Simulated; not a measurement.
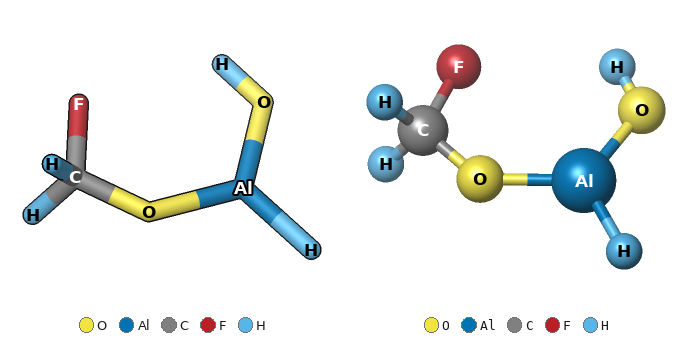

The same structure drawn twice, from different directions.

The computed structure is the end point of a PBE0-D4/def2-TZVP optimisation.

Describe the molecule.

The molecule is CH4AlFO2. SMILES: `[OH][AlH][O]CF`. Among its groups: C–F bond. The point group is Cs. Coordination: 2 O bent; 1 Al trigonal planar; 1 C tetrahedral.

The parts below concern this one geometry. Atoms keep their numbers from picture to picture.

## Shape

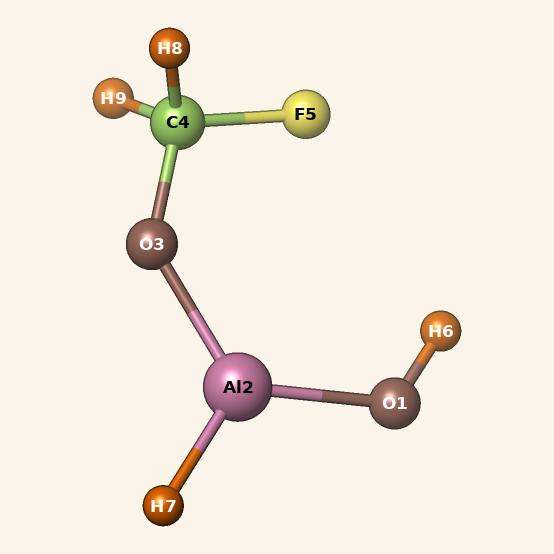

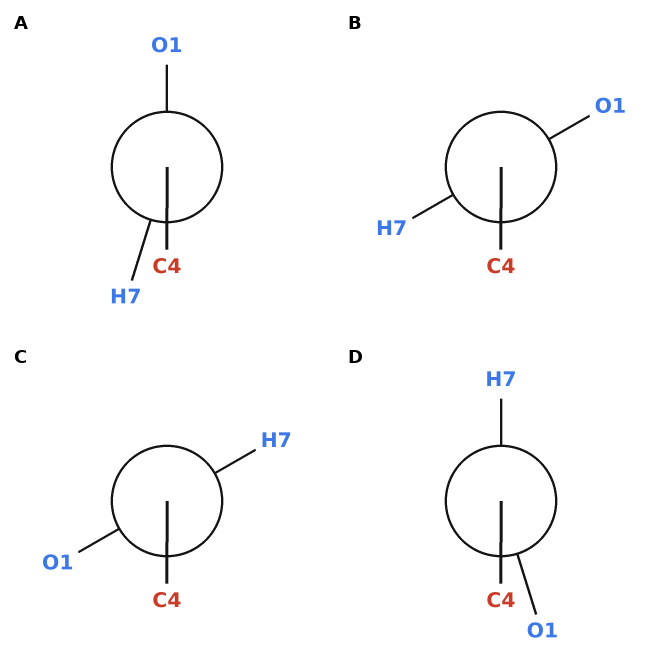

Atoms fade into the background with distance from the viewer. Bonds that would overlap in a projection are set slightly apart.

Question: Which Newman projection shows the view along O3–Al2, with O3 in front?

Answer: D. The torsion angle C4–O3–Al2–O1 is 0°, synperiplanar (eclipsed).

## Vibrations

Harmonic vibrations computed with RKS PBE0-D4/def2-TZVP at a stationary point of the same level.

Question: How many vibrational modes are there, and where do they lie?

Answer: 21 modes: 41, 104, 146, 224, 428, 503, 565, 633, 650, 739, 890, 1010, 1168, 1276, 1279, 1445, 1537, 2015, 3031, 3081, 3940 cm⁻¹.

## Charges

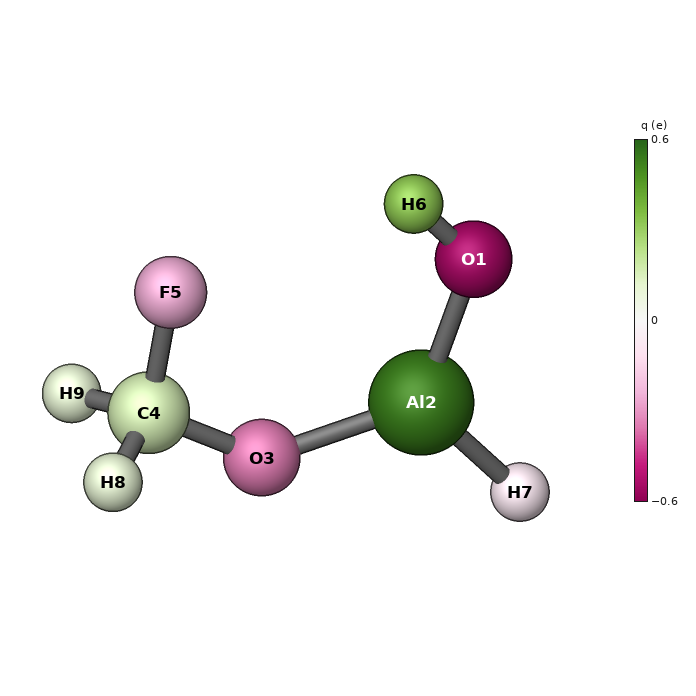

Atoms are coloured by their Mulliken charges. Properties computed with RKS PBE0-D4/def2-TZVP.

Question: Which atom carries the highest charge (most positive or least negative)?

Answer: Al2 (0.54 e).

Question: And the lowest?

Answer: O1 (−0.55 e).

Give the Mulliken charges atom by atom.

```
atom  value (e)
  O1      −0.55
 Al2       0.54
  O3      −0.34
  C4       0.16
  F5      −0.25
  H6       0.33
  H7      −0.07
  H8       0.10
  H9       0.10
```

## Dipole moment

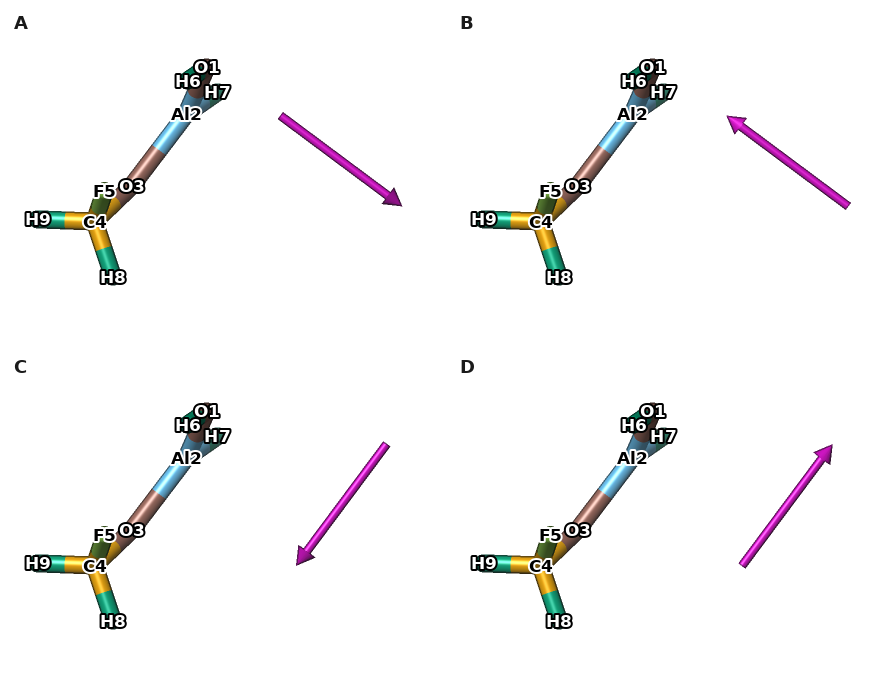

The same molecule four times, each with an arrow. Method: RKS PBE0-D4/def2-TZVP.

Question: Which arrow points along the dipole moment, from the negative to the positive end?

Answer: C. The dipole moment is 1.59 D; it points from the side of O1 to the side of H8, H9 (the outermost atoms at the two ends).

Mulliken values depend strongly on the basis set and can even reverse the polarity of a bond.

Wall-clock times with 9 atoms in the input: PBE0-D4/def2-TZVP relaxation, 45 s; PBE0-D4/def2-TZVP vibrational analysis, 2.4 min. They ran on 2 threads of Arm Neoverse V2. Launch command: `dft run in.yaml --threads 2 --pin off --events-out ev --progress --plain --max-ram 4352MiB`. Each time covers all that its run computed. The hosts were shared with other jobs. The program was a development build.
